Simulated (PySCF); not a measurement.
## Spin–spin coupling calculation, with input and output: C5H11OP

C5H11OP, SMILES CP(C)(=O)C1CC1, computed with X3LYP/6-31++G** indirect spin-spin coupling, non-relativistic, gas phase (PySCF 2.14.0).

The geometry comes from this level: GFN2-xTB. It belongs to a series of runs on one base structure; here: X3LYP/6-31++G**; level_shift 0.2.

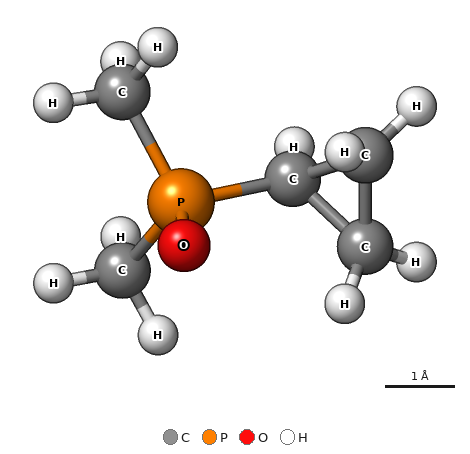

Fig. 1: The input geometry (ball-and-stick view, seen at a tilt). Bond lengths as drawn: C–C 1.49 to 1.50 Å, C–H 1.08 to 1.09 Å, C–P 1.82 to 1.83 Å and O–P 1.47 Å.

Key numbers:

| quantity | value |
| --- | --- |
| outcome | converged |
| total energy | −613.577720 hartree |
| HOMO | −7.35 eV |
| LUMO | −0.45 eV |
| dipole moment | 4.11 D |
| hardware | 1 CPU thread, shared host |
| wall time | 22 s |
| peak memory | 0.92 GiB |

Remarks:

Settings chosen away from the usual ones: X3LYP/6-31++G**; level_shift 0.2.

The input:
```
{"job": {"kind": "j", "xc": "X3LYP", "basis": "6-31++G**", "scf": {"level_shift": 0.2}}, "charge": 0, "multiplicity": 1}
C     -1.524922    -1.525187     0.001272
P     -0.628224    -0.005112     0.498471
C     -1.653911     1.382779    -0.120910
O     -0.353251     0.067751     1.937982
C      0.867897     0.015875    -0.540216
C      2.068569    -0.653242     0.059935
C      2.005189     0.833458    -0.004343
H     -0.917420    -2.381597     0.287705
H     -2.461350    -1.560852     0.555017
H     -1.722265    -1.551769    -1.065660
H     -1.126305     2.310698     0.091453
H     -2.592171     1.380598     0.430939
H     -1.848211     1.302926    -1.185718
H      0.721501    -0.036686    -1.610397
H      1.937792    -1.110677     1.030101
H      2.746748    -1.179444    -0.595287
H      1.832922     1.360281     0.923163
H      2.638652     1.356518    -0.705163
```

The first line tells a small driver script what to run in PySCF; the rest is the geometry in Å.

Run as:
```bash
OMP_NUM_THREADS=1 python <driver script> task.json out
```

The program's output:
```
final grid: 138272 points
cycle   1  E = -613.3910147544  dE =  1.041e+00  |g| = 9.220e-01  |ddm| = 5.102e+00
cycle   2  E = -613.2442146023  dE =  1.468e-01  |g| = 1.325e+00  |ddm| = 5.054e+00
cycle   3  E = -613.5607159011  dE = -3.165e-01  |g| = 2.716e-01  |ddm| = 1.716e+00
cycle   4  E = -613.5768243459  dE = -1.611e-02  |g| = 5.592e-02  |ddm| = 7.800e-01
cycle   5  E = -613.5776937769  dE = -8.694e-04  |g| = 7.784e-03  |ddm| = 2.353e-01
cycle   6  E = -613.5777153931  dE = -2.162e-05  |g| = 4.198e-03  |ddm| = 7.500e-02
cycle   7  E = -613.5777196831  dE = -4.290e-06  |g| = 1.362e-03  |ddm| = 3.078e-02
cycle   8  E = -613.5777202534  dE = -5.703e-07  |g| = 2.533e-04  |ddm| = 1.202e-02
cycle   9  E = -613.5777203014  dE = -4.801e-08  |g| = 9.977e-05  |ddm| = 4.117e-03
cycle  10  E = -613.5777203096  dE = -8.218e-09  |g| = 3.948e-05  |ddm| = 1.490e-03
cycle  11  E = -613.5777203111  dE = -1.476e-09  |g| = 1.626e-05  |ddm| = 5.684e-04
cycle  12  E = -613.5777203114  dE = -2.640e-10  |g| = 6.512e-06  |ddm| = 1.973e-04
level shift removed, Fock matrix diagonalised once more
converged SCF energy = -613.5777203114

Indirect spin-spin couplings (Hz)
  i      j    bonds     total        FC       PSO       DSO        SD
  0 C    1 P    1     67.327    66.886    -3.382     0.276     3.547
  0 C    2 C    2      7.857     8.056    -0.190    -0.009         -
  0 C    3 O    2     -1.936    -2.457     0.481     0.040         -
  0 C    4 C    2      7.918     8.076    -0.180     0.022         -
  0 C    5 C    3      0.211     0.233    -0.012    -0.010         -
  0 C    6 C    3      1.227     1.319    -0.016    -0.076         -
  0 C    7 H    1    147.031   145.135     1.112     0.784         -
  0 C    8 H    1    145.151   143.233     1.144     0.774         -
  0 C    9 H    1    144.436   142.463     1.193     0.779         -
  0 C   10 H    3      4.554     4.809     0.193    -0.448         -
  0 C   11 H    3     -0.006     0.010    -0.021     0.005         -
  0 C   12 H    3     -0.458    -0.489    -0.015     0.046         -
  0 C   13 H    3     -0.451    -0.493    -0.010     0.052         -
  0 C   14 H    4      0.151     0.160    -0.031     0.022         -
  0 C   16 H    4     -0.475    -0.270     0.122    -0.326         -
  0 C   17 H    4      0.393     0.524     0.178    -0.309         -
  1 P    2 C    1     67.330    66.888    -3.381     0.276     3.547
  1 P    3 O    1    119.798    85.829    34.445    -0.129    -0.348
  1 P    4 C    1     92.169    92.549    -3.836     0.365     3.090
  1 P    5 C    2     -2.495    -2.216    -0.258     0.043    -0.064
  1 P    6 C    2     -2.496    -2.218    -0.258     0.043    -0.063
  1 P    7 H    2    -12.634   -12.583    -0.357     0.088     0.219
  1 P    8 H    2    -12.063   -11.961    -0.390     0.067     0.220
  1 P    9 H    2     -1.442    -1.555    -0.142     0.017     0.238
  1 P   10 H    2    -12.606   -12.555    -0.357     0.087     0.219
  1 P   11 H    2    -12.083   -11.980    -0.390     0.068     0.219
  1 P   12 H    2     -1.418    -1.531    -0.142     0.017     0.238
  1 P   13 H    2     13.141    13.378    -0.370     0.004     0.128
  1 P   14 H    3     12.677    12.920    -0.442     0.322    -0.123
  1 P   15 H    3      7.191     7.313     0.320    -0.447     0.005
  1 P   16 H    3     12.669    12.913    -0.441     0.321    -0.123
  1 P   17 H    3      7.214     7.335     0.320    -0.448     0.006
  2 C    3 O    2     -1.934    -2.455     0.482     0.040         -
  2 C    4 C    2      7.902     8.060    -0.180     0.022         -
  2 C    5 C    3      1.216     1.308    -0.015    -0.077         -
  2 C    6 C    3      0.199     0.222    -0.012    -0.011         -
  2 C    7 H    3      4.551     4.806     0.193    -0.448         -
  2 C    8 H    3     -0.010     0.007    -0.021     0.004         -
  2 C    9 H    3     -0.460    -0.491    -0.015     0.046         -
  2 C   10 H    1    147.034   145.139     1.112     0.784         -
  2 C   11 H    1    145.180   143.262     1.144     0.774         -
  2 C   12 H    1    144.445   142.473     1.193     0.779         -
  2 C   13 H    3     -0.459    -0.500    -0.010     0.051         -
  2 C   14 H    4     -0.475    -0.270     0.122    -0.326         -
  2 C   15 H    4      0.389     0.520     0.178    -0.309         -
  3 O    4 C    2     -1.389    -1.780     0.361     0.030         -
  3 O    5 C    3     -0.465    -0.461     0.002    -0.006         -
  3 O    6 C    3     -0.460    -0.456     0.002    -0.006         -
  3 O    7 H    3      0.080     0.045    -0.019     0.054         -
  3 O    8 H    3      0.101     0.066    -0.019     0.054         -
  3 O    9 H    3     -1.314    -1.795     0.139     0.342         -
  3 O   10 H    3      0.079     0.044    -0.019     0.053         -
  3 O   11 H    3      0.100     0.066    -0.020     0.054         -
  3 O   12 H    3     -1.316    -1.797     0.139     0.342         -
  3 O   13 H    3     -0.206    -0.628     0.081     0.341         -
  3 O   14 H    4     -0.259    -0.119     0.073    -0.214         -
  3 O   16 H    4     -0.259    -0.119     0.073    -0.213         -
  4 C    5 C    1     23.290    23.695    -0.652     0.247         -
  4 C    6 C    1     23.345    23.751    -0.653     0.247         -
  4 C    7 H    3      0.041     0.029    -0.103     0.115         -
  4 C    8 H    3      5.547     5.796     0.131    -0.380         -
  4 C    9 H    3     -0.355    -0.412    -0.105     0.162         -
  4 C   10 H    3      0.031     0.020    -0.102     0.113         -
  4 C   11 H    3      5.539     5.787     0.131    -0.380         -
  4 C   12 H    3     -0.362    -0.419    -0.104     0.162         -
  4 C   13 H    1    173.384   171.478     0.693     1.213         -
  4 C   14 H    2     -1.916    -2.111     0.318    -0.122         -
  4 C   15 H    2     -1.740    -1.829     0.292    -0.203         -
  4 C   16 H    2     -1.916    -2.111     0.318    -0.123         -
  4 C   17 H    2     -1.740    -1.829     0.292    -0.202         -
  5 C    6 C    1     26.165    26.884    -0.921     0.203         -
  5 C    8 H    4     -0.178    -0.054     0.155    -0.279         -
  5 C   11 H    4      1.253     1.439     0.175    -0.361         -
  5 C   13 H    2     -2.489    -2.560     0.312    -0.241         -
  5 C   14 H    1    180.355   178.919     0.496     0.940         -
  5 C   15 H    1    173.518   171.983     0.670     0.864         -
  5 C   16 H    2     -2.578    -2.600     0.269    -0.247         -
  5 C   17 H    2     -2.190    -2.142     0.281    -0.329         -
  6 C    8 H    4      1.262     1.448     0.175    -0.361         -
  6 C   11 H    4     -0.182    -0.058     0.155    -0.279         -
  6 C   13 H    2     -2.482    -2.553     0.312    -0.241         -
  6 C   14 H    2     -2.581    -2.603     0.269    -0.247         -
  6 C   15 H    2     -2.183    -2.135     0.281    -0.329         -
  6 C   16 H    1    180.349   178.914     0.496     0.939         -
  6 C   17 H    1    173.488   171.953     0.670     0.864         -
  7 H    8 H    2    -15.333   -15.184     2.103    -2.252         -
  7 H    9 H    2    -14.204   -13.978     2.144    -2.371         -
  7 H   10 H    4      2.496     3.412     0.991    -1.908         -
  7 H   11 H    4     -0.656    -0.039     0.820    -1.437         -
  7 H   12 H    4     -0.282     0.274     0.784    -1.340         -
  7 H   14 H    5      0.429    -0.003    -0.806     1.238         -
  7 H   16 H    5     -0.445    -0.005     0.486    -0.926         -
  7 H   17 H    5     -0.270     0.098     0.707    -1.075         -
  8 H    9 H    2    -14.013   -13.783     2.190    -2.420         -
  8 H   10 H    4     -0.659    -0.042     0.820    -1.437         -
  8 H   11 H    4      0.525     0.129    -0.634     1.030         -
  8 H   13 H    4     -0.573    -0.031     0.766    -1.307         -
  8 H   14 H    5     -0.204     0.145     0.387    -0.737         -
  8 H   15 H    5     -0.427    -0.004     0.717    -1.140         -
  8 H   16 H    5     -0.686    -0.052     0.606    -1.240         -
  9 H   10 H    4     -0.281     0.275     0.784    -1.340         -
  9 H   12 H    4      1.344     0.854    -0.758     1.248         -
  9 H   13 H    4      1.096     0.604    -0.765     1.257         -
  9 H   14 H    5     -0.307    -0.008     0.392    -0.691         -
  9 H   16 H    5     -0.596    -0.022     0.657    -1.231         -
  9 H   17 H    5     -0.384    -0.075     0.541    -0.850         -
 10 H   11 H    2    -15.328   -15.179     2.104    -2.253         -
 10 H   12 H    2    -14.206   -13.979     2.145    -2.372         -
 10 H   14 H    5     -0.446    -0.005     0.485    -0.926         -
 10 H   15 H    5     -0.273     0.095     0.708    -1.076         -
 10 H   16 H    5      0.418    -0.012    -0.803     1.232         -
 11 H   12 H    2    -14.013   -13.783     2.190    -2.420         -
 11 H   13 H    4     -0.581    -0.039     0.765    -1.307         -
 11 H   14 H    5     -0.685    -0.050     0.605    -1.240         -
 11 H   16 H    5     -0.206     0.145     0.388    -0.739         -
 11 H   17 H    5     -0.427    -0.003     0.717    -1.141         -
 12 H   13 H    4      1.084     0.594    -0.763     1.253         -
 12 H   14 H    5     -0.597    -0.023     0.657    -1.231         -
 12 H   15 H    5     -0.384    -0.075     0.542    -0.851         -
 12 H   16 H    5     -0.308    -0.009     0.390    -0.689         -
 13 H   14 H    3      4.308     5.007     1.809    -2.509         -
 13 H   15 H    3      8.486     8.383     0.253    -0.150         -
 13 H   16 H    3      4.306     5.006     1.810    -2.509         -
 13 H   17 H    3      8.484     8.381     0.253    -0.150         -
 14 H   15 H    2     -6.991    -6.433     2.219    -2.776         -
 14 H   16 H    3      9.322     9.117     0.079     0.126         -
 14 H   17 H    3      4.479     5.265     1.871    -2.657         -
 15 H   16 H    3      4.472     5.258     1.871    -2.657         -
 15 H   17 H    3      8.425     8.477     0.376    -0.429         -
 16 H   17 H    2     -6.995    -6.436     2.220    -2.778         -
```

Hardware used: one thread of AMD EPYC 9R45. The machine was shared with other jobs.
